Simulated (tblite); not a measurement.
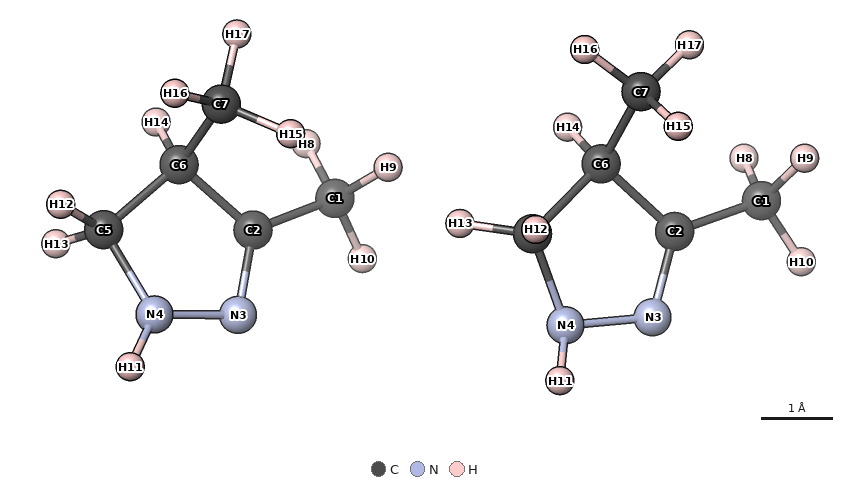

Two geometries of C₅H₁₀N₂, drawn at one scale. One is the start of a relaxation, the other its converged end. A ball-and-stick model, seen at a tilt.

Theory: GFN2-xTB geometry optimisation, gas phase (tblite 0.8.0). 

Which of the two is the end point?

Answer. The right one is the relaxed one. The energy falls by 78.8 kJ/mol in 65 geometry steps. H12 moves most after the best rigid fit: 0.94 Å. Largest moves by element: H 0.94 Å, N 0.58 Å, C 0.24 Å. Some distances before and after: C5–C6 1.482 → 1.540 Å, N4–H11 1.063 → 1.011 Å, N3–N4 1.411 → 1.361 Å, C1–H8 1.128 → 1.090 Å. Bond angles that change, for instance: N3–N4–H11 127.8° → 112.8°, C2–C6–C7 107.8° → 113.5°, C5–N4–H11 123.0° → 117.5°. Groups turn about C6–C7 by about 40°, C5–C6 by about 40°, C1–C2 by about 20°. The run took 0.5 s on 1 thread of Intel(R) Xeon(R) Platinum 8375C CPU @ 2.90GHz, with other jobs on the host.
